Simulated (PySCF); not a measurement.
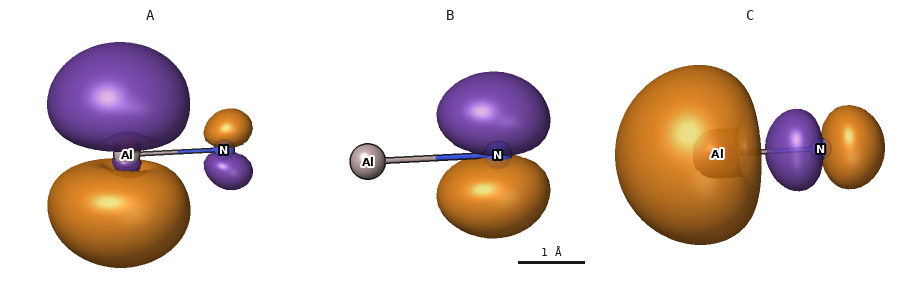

Figure 1: AlN (charge +1, quartet). Three frontier α-spin orbitals, each drawn at the value that holds 80 % of its norm (orange and purple are the two phases), in no order; of a degenerate pair one member is drawn.

These are results of PBE0/def2-TZVPPD, non-relativistic Hamiltonian with scalar-relativistic core potentials where named, at a bond length of 2.060 Å (PySCF 2.14.0), not measurements.

> Name the orbitals and rank them from lowest to highest energy.

Orbital B: π, occupied in this spin, −16.86 eV; mainly on N (95 %).
Orbital C: σ, occupied in this spin, −14.45 eV; mainly on Al (80 %).
Orbital A: π, empty in this spin, −8.06 eV; mainly on Al (95 %).
